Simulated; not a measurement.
# Ga4BiAs3: a trial structure relaxed, part 3 of 4

Where does Ga4BiAs3 go from the start given, BaMg4Si3 type (P4/mmm, No. 123)?

DFT PBE, scalar-relativistic, plane waves, PAW. Earlier steps stand in the parts before.

## Step 4: Relaxing cell and atoms (candidate A)

Contents of input.yaml:

```yaml
crystal:
  lattice:
    - [4.2801124892, 0.0, 0.0]
    - [0.0, 4.2801124892, 0.0]
    - [0.0, 0.0, 9.8871612929]
  atoms:
    - { symbol: Ga, position: [0.0, 0.5, 0.3160839481] }
    - { symbol: Ga, position: [0.5, 0.0, 0.3160839481] }
    - { symbol: Ga, position: [0.0, 0.5, 0.6839160519] }
    - { symbol: Ga, position: [0.5, 0.0, 0.6839160519] }
    - { symbol: Bi, position: [0.0, 0.0, 0.0] }
    - { symbol: As, position: [0.0, 0.0, 0.5] }
    - { symbol: As, position: [0.5, 0.5, 0.1472173259] }
    - { symbol: As, position: [0.5, 0.5, 0.8527826741] }
basis:
  ecutwfc: 420
kpoints:
  mp_grid: { grid: [10, 10, 4] }
hamiltonian:
  xc: pbe
scf:
  occupations: { method: gaussian, width: 0.1 }
output:
  forces: true
  stress: true
  eigenvalues: true
relax:
  adjacent_minimum: "off"
  f_tol: 0.01
  max_steps: 80
  cell: { stress_tol: 0.05 }
```

The run is started by

```
dft run input.yaml --threads 1 --pin off --max-ram 2560MiB --backend cpu --events-out ev --progress --plain --runs-dir out
```

The program printed:

```text
Warning: RAYON_NUM_THREADS=1 ignored (pool sized by the plan → 1); use --threads N
Engine: dft, x86_64-unknown-linux-gnu
Pseudopotentials: kind: paw
Pseudopotential: Ga, paw, valence charge 13, recommended cutoff 420 eV (normal), Ga.paw
Pseudopotential: Bi, paw, valence charge 15, recommended cutoff 420 eV (normal), Bi.paw
Pseudopotential: As, paw, valence charge 15, recommended cutoff 420 eV (normal), As.paw
Functional definition: PBE
  parameter kappa = 0.804
  parameter beta = 0.06672455060314922
  exchange = pbe_x(kappa = kappa, mu = beta*pi^2/3)
  correlation = pbe_c(beta = beta)
Crystal: 8 atoms, lattice volume = 181.126 Å³
Basis set: ecut = 420 eV, 3489 PW (Γ), exchange–correlation on 60×60×144 points (8 copies of the dense FFT grid, shifted against one another)
Bands: 68, of which v1, the nominal top of the filled ones, is band 56 counted from 1 (55 counted from 0)
Symmetry: 16 space group operations
Space group: P4/mmm (ITA 123), of the structure as read, at distance tolerance 5.7e-5 Å
k-points: 63 of 400
Non-local potential: Ga, projectors of the file, l = 0: 2, l = 1: 2, l = 2: 3, l = 3: 1
Non-local potential: Bi, projectors of the file, l = 0: 2, l = 1: 2, l = 2: 2, l = 3: 2
Non-local potential: As, projectors of the file, l = 0: 2, l = 1: 2, l = 2: 3, l = 3: 1
PAW form: soft (Blöchl's): semilocal exchange-correlation on the pseudo side does not see the compensation charge
PAW one-centre angular grid: Ga, 590 points (default); XC on 64 Gauss nodes
PAW one-centre angular grid: Bi, 590 points (default); XC on 64 Gauss nodes
PAW one-centre angular grid: As, 590 points (default); XC on 64 Gauss nodes
Initial density: superposition of atomic densities (neutral atoms: chi_scale 0, normalization atom), corrected by the library's trained network
Initial wavefunctions: pseudopotential atomic-orbital guess
Functional: x = pbe(κ = 0.804, μ = 0.2195149727645171), c = pbe(β = 0.06672455060314922)
SCF iter   1: F=—  HF=-42096.324219 eV  |F-HF|=—  |Δ(HF+E_count)|=         —  Δρ=2.29e-3  dr2=3.97e-2  ethr=1.77e-3  ⟨swp⟩=6.1  Hψ=15460  notcnv=0  defer=15
preconditioner: auto → LDOS  [metal: Δε(μ)=0.055 eV  Ē_g=15.084 eV  σ=0.100 eV  W_gap=0.30  n_scr=54 (ndim 8)  ℏωp=25.0 eV  f_vac=0.021  D(μ)=1.96/eV (n_scr^D=4)  β→1.0]
SCF iter   2: F=—  HF=-42096.318208 eV  |F-HF|=—  |Δ(HF+E_count)|=   6.01e-3  Δρ=1.27e-3  dr2=1.50e-2  ethr=3.54e-5  ⟨swp⟩=2.0  Hψ=5866  notcnv=0  defer=56
SCF iter   3: F=—  HF=-42096.316085 eV  |F-HF|=—  |Δ(HF+E_count)|=   2.12e-3  Δρ=2.96e-4  dr2=9.09e-4  ethr=1.34e-5  ⟨swp⟩=2.3  Hψ=6647  notcnv=0  defer=56
SCF iter   4: F=—  HF=-42096.315928 eV  |F-HF|=—  |Δ(HF+E_count)|=   1.57e-4  Δρ=8.83e-5  dr2=1.04e-5  ethr=8.12e-7  ⟨swp⟩=2.0  Hψ=6234  notcnv=0  defer=56
SCF iter   5: F=—  HF=-42096.315932 eV  |F-HF|=—  |Δ(HF+E_count)|=   4.08e-6  Δρ=2.92e-5  dr2=1.45e-6  ethr=9.25e-9  ⟨swp⟩=2.0  Hψ=7312  notcnv=0  defer=56
SCF iter   6: F=—  HF=-42096.315931 eV  |F-HF|=—  |Δ(HF+E_count)|=   6.93e-7  Δρ=6.11e-6  dr2=1.10e-7  ethr=1.29e-9  ⟨swp⟩=2.0  Hψ=6904  notcnv=0  defer=56
SCF iter   7: F=-42096.315931 eV  HF=-42096.315931 eV  |F-HF|=3.35e-9  |Δ(HF+E_count)|=   5.71e-8  Δρ=2.60e-6  dr2=1.17e-8  ethr=8.93e-11  ⟨swp⟩=8.5  Hψ=18609  notcnv=0
SCF 1 converged in 7 iterations: F = -42096.315931 eV  dr2 = 1.17e-8
relax step   1: F+E_penalty+E_count = -42096.31593128 eV  Δ(F+E_penalty+E_count) = +0.000e0 eV  max|allowed force component| = 8.555e-2 eV/Å  Δτ_max = 0.0000 Å  P = +0.722 GPa  Ω = 181.126 Å³  (7 SCF iters, dr2 threshold 1.00e-7 eV, accepted)
Crystal: 8 atoms, lattice volume = 184.732 Å³
Basis set: ecut = 420 eV, 3577 PW (Γ), exchange–correlation on 60×60×144 points (8 copies of the dense FFT grid, shifted against one another)
Initial density: handed on by an earlier stage of this run
Initial wavefunctions: those handed on with the density
iter 1 solved again at ethr=1.23e-5 eV; its pass at ethr=3.10e-3 eV (dr2=1.38e-2 eV) is discarded
SCF iter   1: F=—  HF=-42096.328321 eV  |F-HF|=—  |Δ(HF+E_count)|=         —  Δρ=2.08e-3  dr2=1.39e-2  ethr=1.23e-5  ⟨swp⟩=2.0  Hψ=20232  notcnv=0
preconditioner: auto → LDOS  [metal: Δε(μ)=0.063 eV  Ē_g=15.027 eV  σ=0.100 eV  W_gap=0.34  n_scr=54 (ndim 8)  ℏωp=24.7 eV  f_vac=0.022  D(μ)=2.13/eV (n_scr^D=4)  β→1.0]
SCF iter   2: F=—  HF=-42096.327931 eV  |F-HF|=—  |Δ(HF+E_count)|=   3.90e-4  Δρ=1.19e-3  dr2=9.24e-3  ethr=1.23e-5  ⟨swp⟩=2.0  Hψ=8497  notcnv=0
SCF iter   3: F=—  HF=-42096.325887 eV  |F-HF|=—  |Δ(HF+E_count)|=   2.04e-3  Δρ=1.62e-4  dr2=8.42e-5  ethr=8.25e-6  ⟨swp⟩=2.0  Hψ=5131  notcnv=0
SCF iter   4: F=—  HF=-42096.325874 eV  |F-HF|=—  |Δ(HF+E_count)|=   1.21e-5  Δρ=2.87e-5  dr2=1.73e-6  ethr=7.51e-8  ⟨swp⟩=2.0  Hψ=7823  notcnv=0
SCF iter   5: F=—  HF=-42096.325875 eV  |F-HF|=—  |Δ(HF+E_count)|=   5.82e-7  Δρ=1.71e-5  dr2=9.96e-7  ethr=7.14e-10  ⟨swp⟩=6.9  Hψ=19309  notcnv=0
SCF iter   6: F=-42096.325875 eV  HF=-42096.325875 eV  |F-HF|=3.78e-10  |Δ(HF+E_count)|=   3.17e-7  Δρ=3.41e-6  dr2=1.57e-8  ethr=7.14e-10  ⟨swp⟩=4.5  Hψ=14694  notcnv=0
SCF 2 converged in 6 iterations: F = -42096.325875 eV  dr2 = 1.57e-8
relax step   2: F+E_penalty+E_count = -42096.32587473 eV  Δ(F+E_penalty+E_count) = -9.943e-3 eV  max|allowed force component| = 2.495e-2 eV/Å  Δτ_max = 0.0407 Å  P = -0.223 GPa  Ω = 184.732 Å³  energy of the carried Pulay correction = -7.781e-4 eV  (6 SCF iters, dr2 threshold 8.00e-7 eV, accepted)
Crystal: 8 atoms, lattice volume = 184.019 Å³
Basis set: ecut = 420 eV, 3545 PW (Γ), exchange–correlation on 60×60×144 points (8 copies of the dense FFT grid, shifted against one another)
iter 1 solved again at ethr=1.30e-7 eV; its pass at ethr=3.10e-3 eV (dr2=1.46e-4 eV) is discarded
SCF iter   1: F=—  HF=-42096.326778 eV  |F-HF|=—  |Δ(HF+E_count)|=         —  Δρ=2.42e-4  dr2=1.46e-4  ethr=1.30e-7  ⟨swp⟩=2.1  Hψ=18154  notcnv=0
preconditioner: auto → LDOS  [metal: Δε(μ)=0.085 eV  Ē_g=15.046 eV  σ=0.100 eV  W_gap=0.45  n_scr=54 (ndim 8)  ℏωp=24.8 eV  f_vac=0.022  D(μ)=2.10/eV (n_scr^D=4)  β→1.0]
SCF iter   2: F=—  HF=-42096.326771 eV  |F-HF|=—  |Δ(HF+E_count)|=   7.31e-6  Δρ=1.20e-4  dr2=7.35e-5  ethr=1.30e-7  ⟨swp⟩=2.5  Hψ=6624  notcnv=0
SCF iter   3: F=—  HF=-42096.326745 eV  |F-HF|=—  |Δ(HF+E_count)|=   2.62e-5  Δρ=1.92e-5  dr2=1.47e-6  ethr=6.56e-8  ⟨swp⟩=3.0  Hψ=7936  notcnv=0
SCF iter   4: F=-42096.326744 eV  HF=-42096.326744 eV  |F-HF|=6.10e-9  |Δ(HF+E_count)|=   3.08e-7  Δρ=3.52e-6  dr2=2.12e-8  ethr=1.13e-10  ⟨swp⟩=4.0  Hψ=19133  notcnv=0
SCF 3 converged in 4 iterations: F = -42096.326744 eV  dr2 = 2.12e-8
relax step   3: F+E_penalty+E_count = -42096.32674443 eV  Δ(F+E_penalty+E_count) = -8.697e-4 eV  max|allowed force component| = 1.180e-2 eV/Å  Δτ_max = 0.0036 Å  P = -0.029 GPa  Ω = 184.019 Å³  energy of the carried Pulay correction = -6.255e-4 eV  (4 SCF iters, dr2 threshold 1.26e-7 eV, accepted)
Crystal: 8 atoms, lattice volume = 183.944 Å³
iter 1 solved again at ethr=2.73e-8 eV; its pass at ethr=3.10e-3 eV (dr2=3.05e-5 eV) is discarded
SCF iter   1: F=—  HF=-42096.326815 eV  |F-HF|=—  |Δ(HF+E_count)|=         —  Δρ=7.58e-5  dr2=3.05e-5  ethr=2.73e-8  ⟨swp⟩=2.0  Hψ=17005  notcnv=0
preconditioner: auto → LDOS  [metal: Δε(μ)=0.078 eV  Ē_g=15.047 eV  σ=0.100 eV  W_gap=0.42  n_scr=54 (ndim 8)  ℏωp=24.8 eV  f_vac=0.022  D(μ)=2.13/eV (n_scr^D=4)  β→1.0]
SCF iter   2: F=—  HF=-42096.326813 eV  |F-HF|=—  |Δ(HF+E_count)|=   1.33e-6  Δρ=4.48e-5  dr2=3.01e-5  ethr=2.73e-8  ⟨swp⟩=2.0  Hψ=7815  notcnv=0
SCF iter   3: F=—  HF=-42096.326813 eV  |F-HF|=—  |Δ(HF+E_count)|=   2.37e-7  Δρ=7.65e-6  dr2=3.14e-7  ethr=2.69e-8  ⟨swp⟩=2.0  Hψ=4584  notcnv=0
SCF iter   4: F=—  HF=-42096.326806 eV  |F-HF|=—  |Δ(HF+E_count)|=   6.77e-6  Δρ=1.63e-6  dr2=4.18e-9  ethr=7.76e-12  ⟨swp⟩=3.5  Hψ=18576  notcnv=0
SCF iter   5: F=-42096.326806 eV  HF=-42096.326806 eV  |F-HF|=2.31e-9  |Δ(HF+E_count)|=  3.78e-10  Δρ=9.41e-7  dr2=1.05e-9  ethr=3.73e-12  ⟨swp⟩=2.0  Hψ=15255  notcnv=0
SCF 4 converged in 5 iterations: F = -42096.326806 eV  dr2 = 1.05e-9
relax step   4: F+E_penalty+E_count = -42096.32680638 eV  Δ(F+E_penalty+E_count) = -6.194e-5 eV  max|allowed force component| = 2.859e-3 eV/Å  Δτ_max = 0.0017 Å  P = -0.002 GPa  Ω = 183.944 Å³  energy of the carried Pulay correction = -6.093e-4 eV  (5 SCF iters, dr2 threshold 8.70e-9 eV, accepted)
Initial wavefunctions: pseudopotential atomic-orbital guess (no wavefunctions were taken with the density)
iter 1 solved again at ethr=1.24e-7 eV; its pass at ethr=3.10e-3 eV (dr2=1.39e-4 eV) is discarded
SCF iter   1: F=—  HF=-42096.324854 eV  |F-HF|=—  |Δ(HF+E_count)|=         —  Δρ=3.28e-4  dr2=4.58e-6  ethr=1.24e-7  ⟨swp⟩=3.0  Hψ=25342  notcnv=0
preconditioner: auto → LDOS  [metal: Δε(μ)=0.079 eV  Ē_g=15.048 eV  σ=0.100 eV  W_gap=0.42  n_scr=54 (ndim 8)  ℏωp=24.8 eV  f_vac=0.022  D(μ)=2.12/eV (n_scr^D=4)  β→1.0]
SCF iter   2: F=—  HF=-42096.327395 eV  |F-HF|=—  |Δ(HF+E_count)|=   2.54e-3  Δρ=1.79e-5  dr2=1.17e-6  ethr=4.09e-9  ⟨swp⟩=2.5  Hψ=6926  notcnv=0
SCF iter   3: F=—  HF=-42096.327394 eV  |F-HF|=—  |Δ(HF+E_count)|=   6.31e-7  Δρ=1.38e-5  dr2=5.86e-7  ethr=1.04e-9  ⟨swp⟩=2.0  Hψ=7611  notcnv=0
SCF iter   4: F=—  HF=-42096.327395 eV  |F-HF|=—  |Δ(HF+E_count)|=   4.29e-7  Δρ=3.53e-6  dr2=6.56e-8  ethr=5.23e-10  ⟨swp⟩=2.0  Hψ=6309  notcnv=0
SCF iter   5: F=—  HF=-42096.327395 eV  |F-HF|=—  |Δ(HF+E_count)|=   3.95e-9  Δρ=1.71e-6  dr2=4.75e-9  ethr=5.86e-11  ⟨swp⟩=3.0  Hψ=7936  notcnv=0
SCF iter   6: F=—  HF=-42096.327395 eV  |F-HF|=—  |Δ(HF+E_count)|=   2.50e-9  Δρ=2.02e-7  dr2=1.33e-10  ethr=4.24e-12  ⟨swp⟩=2.0  Hψ=6556  notcnv=0
SCF iter   7: F=-42096.327395 eV  HF=-42096.327395 eV  |F-HF|=1.46e-11  |Δ(HF+E_count)|=  1.75e-10  Δρ=5.01e-8  dr2=5.45e-12  ethr=1.00e-12  ⟨swp⟩=4.1  Hψ=14608  notcnv=0
SCF 5 converged in 7 iterations: F = -42096.327395 eV  dr2 = 5.45e-12
relax step   5: F+E_penalty+E_count = -42096.32739461 eV  Δ(F+E_penalty+E_count) = -5.882e-4 eV  max|allowed force component| = 2.885e-3 eV/Å  Δτ_max = 0.0000 Å  P = -0.003 GPa  Ω = 183.944 Å³  stress off target by 1.93e-2 GPa  SCF on the basis re-selected at this cell (its energy is not comparable with the rows above)  (7 SCF iters)
basis re-selected at this cell: Δ(F+E_penalty+E_count) = -5.882e-4 eV, ΔP = -0.001 GPa vs the last step (what re-selecting the basis moved, of the pressure what is left beyond the Pulay correction that the steps carried, after the strain that the cell walked since its last selection, with what the two solves' SCF thresholds leave and, on support functions, any second-order correction that the steps lacked; it is no measure of the basis error at this ecutwfc). This SCF's stress stands 1.93e-2 GPa from its target on what of the cell is left free (relax.cell.stress_tol is 5.00e-2 GPa) and its largest allowed force component is 2.88e-3 eV/Å (relax.f_tol is 1.00e-2 eV/Å): within both
SCF converged after 7 iterations
Free energy (F): -42096.327395 eV
Harris-Foulkes:  -42096.327395 eV  (|F-HF|=1.46e-11)
Internal energy: -42096.316774 eV  (E = F + TS)
E sigma→0 (E₀):  -42096.322084 eV
Entropy (-TS):   -0.010620 eV (-1.328 meV/atom)
Fermi energy:    9.456158 eV
--- Per-component energies (eV) ---
  E_band       = -1016.749285
  E_kinetic    = 1064.529169
  E_local      = -14495.661669  (includes V_loc(G=0)·N_el)
  E_nonlocal   = 235.706604
  E_hartree    = 6998.839184
  E_xc         = -665.528426
  E_vxc        = -612.754244  (∫ρ·V_xc dr)
  E_paw        = -24106.802089  (= ΣΔE_a)
  E_vpaw       = -1206.246802  (= ΣTr[D̂ρ^β])
  E_aug_tail   = -0.000852  (compensation charges beyond the density's cutoff)
  E_ewald      = -11127.398695
  E_smearing   = -0.010620  (= −TS)
  E_closure    = -0.000000  (closes the sum)
  Σ components = -42096.327395   (vs F -42096.327395, Δ=0.00e0)
--- Forces (eV/Å), atoms counted from 1 ---
  atom   1  Ga     0.00000000     0.00000000    -0.00094174
  atom   2  Ga     0.00000000     0.00000000    -0.00094174
  atom   3  Ga     0.00000000     0.00000000     0.00094174
  atom   4  Ga     0.00000000     0.00000000     0.00094174
  atom   5  Bi    -0.00000000    -0.00000000     0.00000000
  atom   6  As     0.00000000    -0.00000000     0.00000000
  atom   7  As     0.00000000     0.00000000     0.00288479
  atom   8  As     0.00000000     0.00000000    -0.00288479
  max |Σ_I F_I| component: 7.10e-30 eV/Å
--- Stress (GPa, compression-positive) ---
        0.005237       0.000000       0.000000
        0.000000       0.005237       0.000000
        0.000000       0.000000      -0.019272
  P = ⅓ Tr σ = -0.0029 GPa (-0.029 kbar)
--- Band table (eV; the first three rows and the last of 63) ---
  k-point 0: bands = ["-26.4636", "-26.4523", "-26.4523", "-26.4476", "-26.4476", "-26.4473", "-26.4271", "-26.4266", "-26.4235", "-26.4230", "-26.3453", "-26.3399", "-26.3399", "-26.3133", "-26.3102", "-13.6347", "-13.6208", "-13.5896", "-13.5896", "-13.5857", "-5.6122", "-5.6010", "-5.5990", "-5.5891", "-5.5269", "-5.5129", "-5.5129", "-5.5061", "-5.4934", "-5.4934", "-5.4284", "-5.4284", "-5.4190", "-5.4190", "-5.4126", "-5.3894", "-5.3842", "-5.3787", "-5.3075", "-5.3073", "-3.5763", "-2.3345", "-2.1243", "-0.0455", "2.6176", "3.7695", "5.8741", "5.8741", "6.6341", "7.1396", "7.1396", "7.4536", "7.4725", "7.4725", "8.0964", "8.6411", "8.7457", "10.2748", "10.9168", "10.9649", "10.9649", "11.6110", "11.6110", "13.4706", "13.6232", "13.8872", "13.8872", "14.0193"]
  k-point 1: bands = ["-26.4636", "-26.4523", "-26.4523", "-26.4476", "-26.4476", "-26.4473", "-26.4271", "-26.4266", "-26.4235", "-26.4230", "-26.3453", "-26.3399", "-26.3399", "-26.3134", "-26.3102", "-13.6347", "-13.6207", "-13.5896", "-13.5896", "-13.5857", "-5.6112", "-5.6010", "-5.5990", "-5.5905", "-5.5264", "-5.5128", "-5.5128", "-5.5064", "-5.4936", "-5.4936", "-5.4284", "-5.4284", "-5.4190", "-5.4190", "-5.4125", "-5.3894", "-5.3842", "-5.3787", "-5.3075", "-5.3073", "-3.5148", "-2.7227", "-1.6692", "-0.1738", "2.3254", "4.3059", "5.9671", "5.9671", "6.6441", "6.6836", "6.6836", "7.4297", "7.4541", "8.0155", "8.0155", "8.0695", "9.7640", "10.3383", "10.3383", "10.7235", "11.0688", "12.1210", "12.1210", "12.8166", "13.0895", "13.4447", "13.8947", "13.8947"]
  k-point 2: bands = ["-26.4636", "-26.4523", "-26.4523", "-26.4476", "-26.4476", "-26.4473", "-26.4271", "-26.4266", "-26.4235", "-26.4230", "-26.3453", "-26.3399", "-26.3399", "-26.3134", "-26.3102", "-13.6347", "-13.6208", "-13.5896", "-13.5896", "-13.5857", "-5.6100", "-5.6010", "-5.5990", "-5.5920", "-5.5260", "-5.5126", "-5.5126", "-5.5067", "-5.4938", "-5.4938", "-5.4284", "-5.4284", "-5.4190", "-5.4190", "-5.4125", "-5.3895", "-5.3842", "-5.3787", "-5.3075", "-5.3073", "-3.4224", "-2.9581", "-1.3482", "-0.3548", "2.1359", "4.8610", "6.2387", "6.2387", "6.2456", "6.2456", "6.6545", "6.7575", "7.4055", "8.0083", "8.4508", "8.4508", "9.8336", "9.8336", "10.2977", "11.2716", "11.3228", "12.2329", "12.4245", "12.4245", "12.6474", "12.8119", "13.8935", "13.8935"]
  k-point 62: bands = ["-26.4634", "-26.4524", "-26.4524", "-26.4477", "-26.4477", "-26.4470", "-26.4263", "-26.4259", "-26.4237", "-26.4232", "-26.3451", "-26.3401", "-26.3401", "-26.3125", "-26.3104", "-13.6329", "-13.6114", "-13.5939", "-13.5939", "-13.5767", "-5.5903", "-5.5717", "-5.5646", "-5.5418", "-5.5418", "-5.5343", "-5.5343", "-5.5121", "-5.4535", "-5.4535", "-5.4513", "-5.4513", "-5.4172", "-5.4148", "-5.4100", "-5.4094", "-5.3945", "-5.3945", "-5.3704", "-5.3704", "-1.6277", "-1.3126", "-0.9306", "-0.8797", "2.5505", "2.5505", "3.0713", "3.0713", "4.9787", "5.2184", "5.9798", "5.9798", "6.3935", "6.3935", "6.8268", "7.2256", "11.0615", "11.3323", "11.3323", "11.8874", "11.9167", "11.9299", "11.9299", "12.3180", "15.6868", "15.6868", "16.9322", "16.9322"]
--- Relaxed structure (4 steps of the walk, 4 accepted, 1 SCFs on fresh bases) ---
  F+E_penalty+E_count = -42096.32739461 eV   max|allowed force component| = 2.885e-3 eV/Å   (the final SCF, on the basis selected at the relaxed cell)
  cell:  # Å, volume = 183.9436 Å³
    - [4.307413465274859, -5.8049062936472165e-34, 0.0]
    - [-5.8049062936472165e-34, 4.307413465274859, 0.0]
    - [0.0, 0.0, 9.914060171601195]
  atoms:
    - { symbol: Ga, position: [2.0125692080667203e-35, 0.49999999999999994, 0.3182193308091167] }
    - { symbol: Ga, position: [0.49999999999999994, -4.0537010795667014e-35, 0.3182193308091167] }
    - { symbol: Ga, position: [8.639107124583343e-35, 0.49999999999999994, 0.6817806691908832] }
    - { symbol: Ga, position: [0.49999999999999994, -3.9833929849617495e-35, 0.6817806691908832] }
    - { symbol: Bi, position: [-5.369780725453126e-35, 9.996932201641458e-36, -1.0965757919455335e-20] }
    - { symbol: As, position: [-8.533644982675917e-35, 7.228550976571516e-36, 0.4999999999999999] }
    - { symbol: As, position: [0.49999999999999994, 0.49999999999999994, 0.15139260657790218] }
    - { symbol: As, position: [0.49999999999999994, 0.49999999999999994, 0.8486073934220975] }
```

It took 2.3 min on 1 thread of Intel Xeon 6975P-C (Granite Rapids), shared host; peak memory 0.9 GiB.

The steps of the relaxation:

```csv
step,energy from step 1 (eV/cell),largest force component (eV/Å),pressure (GPa),volume (Å³)
1,0.0000,0.0856,0.72,181.13
2,-0.0099,0.0250,-0.22,184.73
3,-0.0108,0.0118,-0.03,184.02
4,-0.0109,0.0029,0.00,183.94
5,-0.0115,0.0029,0.00,183.94
```

Step 1 is the start. Step 5 repeats the geometry before it on a plane-wave basis chosen anew for that cell, so its energy need not be comparable with the rows above.

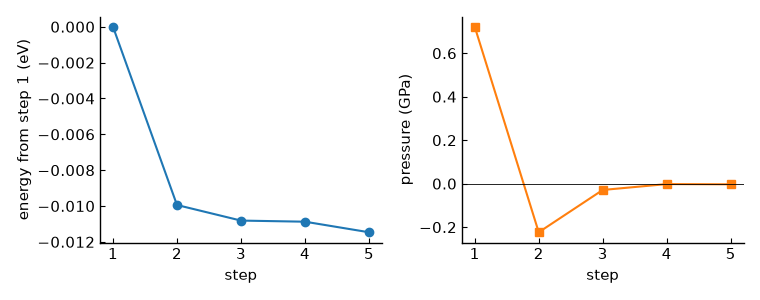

Energy and pressure along the relaxation.

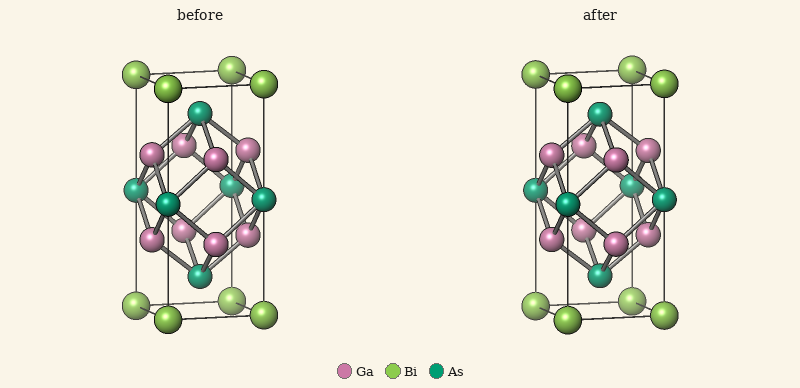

Before and after, at one scale. The change is too small to see at this scale.

|  | before | after | change |
| --- | --- | --- | --- |
| a (Å) | 4.280 | 4.307 | +0.6 % |
| b (Å) | 4.280 | 4.307 | +0.6 % |
| c (Å) | 9.887 | 9.914 | +0.3 % |
| volume (Å³/atom) | 22.64 | 22.99 | +1.6 % |
| shortest distance (Å) | 2.714 | 2.715 | 0.0 % |
| space group (0.01 Å) | P4/mmm | P4/mmm | same |

The run keeps the 16 symmetry operations of the start, so it could not have lowered the symmetry.

(Continued in part 4 of 4.)
